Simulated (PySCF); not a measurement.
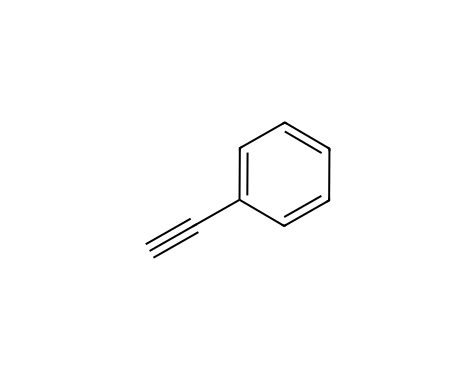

Figure drawn from computed geometries.

A structural formula.

### Give its SMILES.

C#Cc1ccccc1

### What is the molecular formula?

C8H6.

### An optimisation with GFN2-xTB gave a structure of which point group?

C2v.

The TDDFT wB97X-D/def2-SVPD run behind this (14 atoms in its input) took 47 s of wall time on one thread (processor not recorded).
